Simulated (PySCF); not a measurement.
Input file:

```
{"job": {"kind": "hnmr", "xc": "PBE", "basis": {"default": "pcSseg-1", "Ag": "x2c-TZVPall-2c"}, "rel": "so"}, "charge": 0, "multiplicity": 1}
Ag    -0.007210     0.012820    -2.817830
N     -0.005570     0.005910    -0.784920
C     -0.001440    -0.000610     0.363720
C      0.004360    -0.007700     1.788950
H      0.264970     0.984140     2.158680
H      0.736710    -0.730850     2.147730
H     -0.984230    -0.281980     2.157200
Cl    -0.007590     0.018270    -5.013540
```

Command:

```sh
OMP_NUM_THREADS=1 python heavy_run.py task.json out
```

Geometry: GFN2-xTB.

Computed with PBE/pcSseg-1 Ag:x2c-TZVPall-2c, SCF density, gas phase, X2C in PySCF 2.14.0.

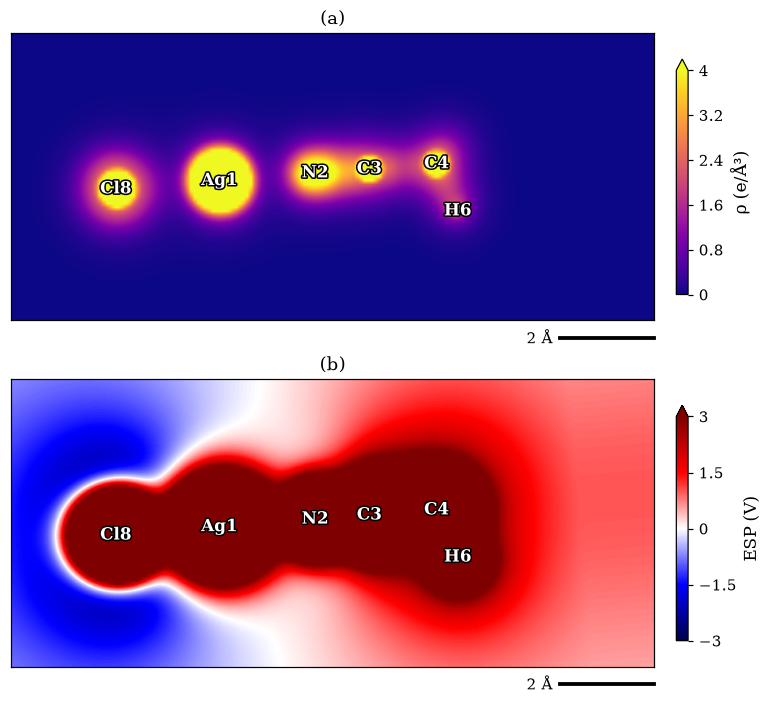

C$_{2}$H$_{3}$AgClN (SMILES CC#[N]->[Ag][Cl]). (a) total electron density; (b) electrostatic potential on the plane of atoms C3, C4 and H6.

**Interpret the plot.**

- Atoms in the plane: Ag, N, C, H and Cl.
- C–N (1.15 Å): the density is about 3.5 e/Å³ at the midpoint.
- C–C (1.43 Å): ρ is about 1.8 e/Å³ halfway.
- Ag–N (2.03 Å): ρ at the midpoint is about 0.69 e/Å³.
- Ag–Cl (2.20 Å): ρ is about 0.73 e/Å³ halfway.
- C–H (1.09 Å): ρ is about 2 e/Å³ halfway.
- Outside the dense part of the molecule the potential is most negative (−1.9 V) near Cl8.

The PBE/pcSseg-1 Ag:x2c-TZVPall-2c NMR shielding run behind this (8 atoms in its input) needed 61 s (wall time) on one thread of Intel Xeon Platinum 8375C, with a peak memory of 0.86 GiB. The host was shared with other jobs.
